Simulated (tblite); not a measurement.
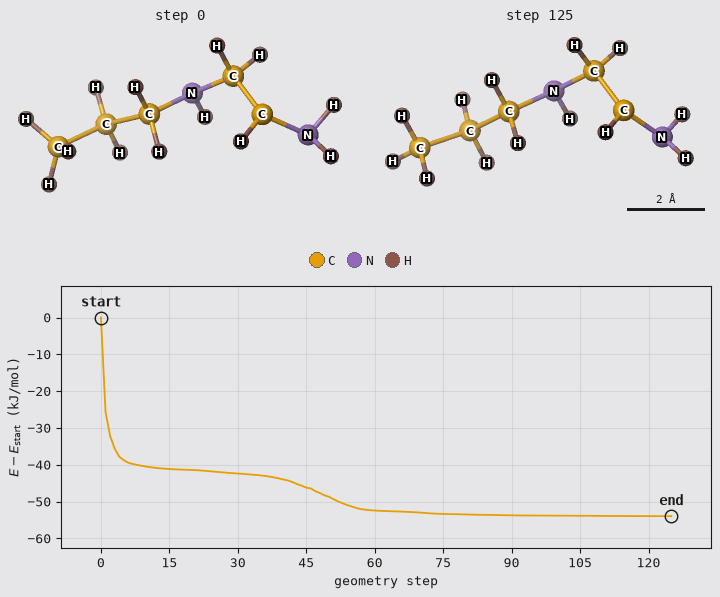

First and last geometry of a relaxation of C5H13N2 (multiplicity 2), with the history of the run. A ball-and-stick model, seen at a tilt.

Theory: GFN2-xTB geometry optimisation, gas phase (tblite). 

Question: Read the history and describe the run.

Answer: It converged. An H atom moves most after the best rigid fit: 0.81 Å. By element the largest moves are H 0.81 Å, C 0.19 Å, N 0.17 Å. Some distances before and after: H–N 1.066 → 1.012 Å, C–N 1.427 → 1.474 Å, C–H 1.128 → 1.094 Å, C–N 1.421 → 1.451 Å. Among the angles between lasting bonds that change: H–N–H 101.6° → 112.4°, C–C–H 106.3° → 110.6°, N–C–H 110.9° → 107.2°. Among other motions, groups turn about C–C by about 55°. Over 125 geometry steps the energy falls by 53.9 kJ/mol.

Timing: the GFN2-xTB geometry optimisation behind this (20 atoms in its input) needed 0.7 s on one thread of Arm Neoverse V1, with a peak memory of 0.18 GiB. The host was shared with other jobs.
